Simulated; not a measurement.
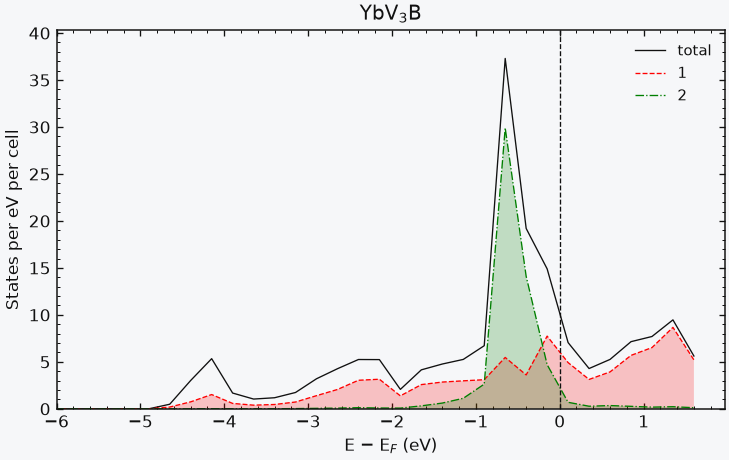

Density of states. Energies are counted from the Fermi level. The partial curves are projected on Löwdin-orthogonalised atomic shells.

System: YbV₃B, space group Pm-3m (No. 221), 5 atoms in the cell, a structure borrowed from another compound.

Method: DFT with r2SCAN, PAW plane waves, no spin polarisation, 5×5×5 k mesh, Methfessel-Paxton smearing of 0.2 eV.

The numbered curves are projections. Which is which? The candidates: V 3d, Yb 4f.

1 is V 3d; 2 is Yb 4f.

Metal or insulator, and how many states lie at the Fermi level?

It is a metal. The density of states at the Fermi level isn't well fixed here: it changes fast, and within 0.3 eV it runs from 4.8 to 17 per eV and cell.

The run has no spin polarisation, so a magnetic state may lie lower. The structure was built from a prototype or by substitution, so it need not be a known phase. The cell is at 16 GPa in this functional. Spin-orbit coupling is left out, which matters for Yb.

Timing: the run behind this (5 atoms in its input) needed 62 s of wall time on one thread (processor not recorded). The program was a development build.
